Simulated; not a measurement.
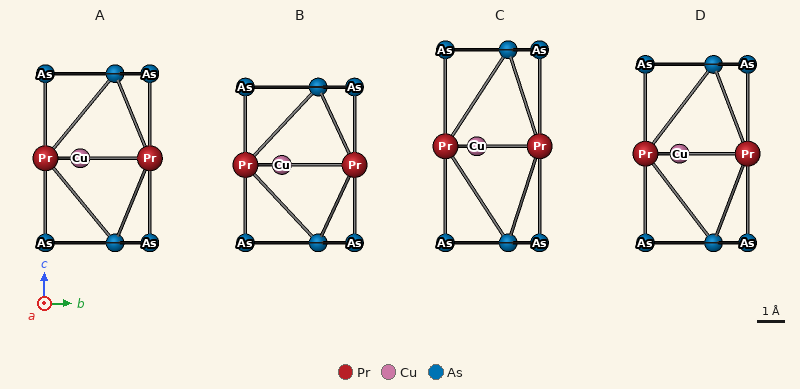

4 geometries from one relaxation of crystalline PrCuAs₂ (a generated structure, set up in P-6m2) (coarse preliminary run), in shuffled order. Style: ball-and-stick. Shown: the cell of the calculation, along the a axis.

All numbers below come from DFT PBE, scalar-relativistic, plane waves, PAW; 4f electrons in the core of a trivalent norm-conserving potential. (plane-wave cutoff 660 eV; k-point mesh 6 × 6 × 4; occupations gaussian; smearing width 0.1 eV; no spin polarisation; cell and atoms relaxed; force threshold 0.04 eV/Å; at most 70 steps)

### Put them in the order of the run, from the start to the converged end.

C, D, A, B. They are steps 0, 2, 3, 7, at +897 meV per atom, +244 meV per atom, +104 meV per atom relative to the last. The energy falls by 897 meV per atom in 6 accepted moves (7 points after the start). All forces vanish by symmetry, so only the cell relaxes. The pressure goes from 16.78 to 0.17 GPa. The SCF was repeated once at an unchanged geometry on a basis and grid sized afresh for the cell, which shifted the energy by 2.0 meV per atom at most. The atoms keep their places relative to the cell (all moves are under 0.005 Å). The drawn cell changes as follows: a = b 4.069 → 4.715 Å (+15.9 %), c 7.233 → 5.836 Å (−19.3 %); the volume changes by +8.3 %. Near-neighbour distances that change, for instance: As–Pr 3.616 → 2.918 Å, As–As 2.349 → 2.722 Å, Cu–Pr 2.349 → 2.722 Å, As–Pr 4.312 → 3.990 Å. The space group stays P-6m2 (No. 187).

Time and hardware: the PBE cell relaxation behind this (4 atoms in its input) took 2 min of wall time on one thread of Arm Neoverse V1, with a peak memory of 0.45 GiB. Launch command: `dft run input.yaml --threads 1 --pin off --max-ram 2560MiB --backend cpu --events-out ev --progress --plain --runs-dir out`. The host was shared with other jobs. The program was a development build.
